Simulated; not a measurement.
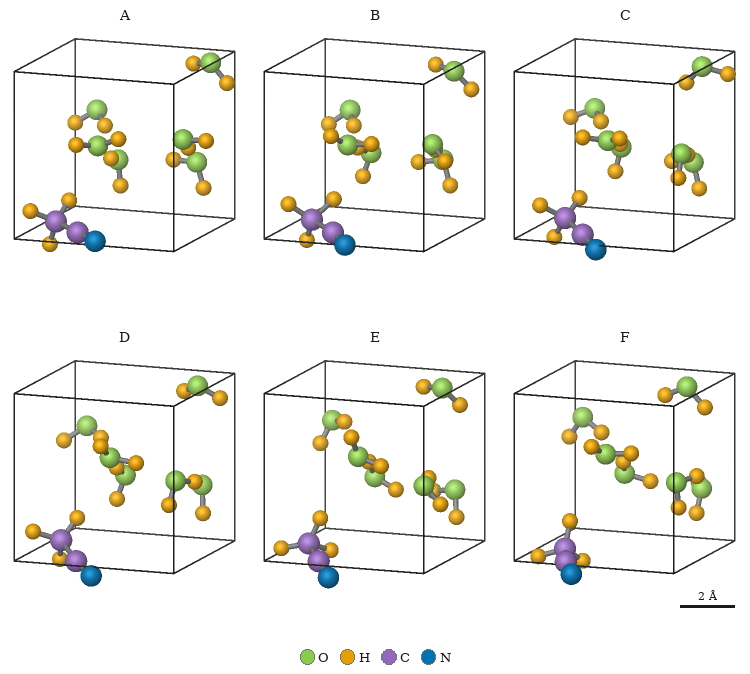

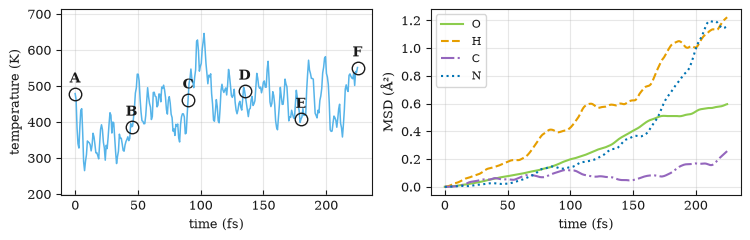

Molecular dynamics of a periodic cell with 6 H2O + 1 CH3CN at 0.928 g/cm³, 225 fs long. Frames (A at 0 fs, B at 45 fs, C at 90 fs, D at 135 fs, E at 180 fs, F at 225 fs) and the history of the run. Style: ball-and-stick. Shown: the simulation cell, slightly off an axis. Atoms that leave the cell re-enter on the other side.

Computed with DFT PBEsol, scalar-relativistic, plane waves, PAW. Settings: plane-wave cutoff 420 eV; k-point mesh 1 × 1 × 1; Fermi-Dirac smearing 0.02 eV; Langevin thermostat (NVT); set temperature 500 K; time step 0.75 fs; friction 0.02 per fs.

> What do the frames and curves show?

Over the second half the temperature averages 467 K (spread ±49 K). The potential energy still changes at the end, so equilibrium isn't shown. The potential energy in the second half lies on average 54.9 meV per atom above the first frame. In the second half of the run the atoms are, in the root-mean-square, this far from where they began (common drift taken out): H 0.92 Å, N 0.78 Å, O 0.67 Å, C 0.33 Å. The heavy atoms stay within a fraction of a molecule's size of their starting places; so short a run doesn't tell a liquid from a solid.

Limits of the set-up: the periodic images lie only 6.4 Å apart, so the values are limited by the cell's size.

Timing: the PBEsol dynamics run behind this (24 atoms in its input) needed 7.9 min (wall time) on one thread of Arm Neoverse V1, with a peak memory of 0.33 GiB. The command was `dft run input.yaml --threads 1 --pin off --max-ram 3072MiB --backend cpu --events-out ev --progress --plain --runs-dir out`. The host was shared with other jobs. The program was a development build.
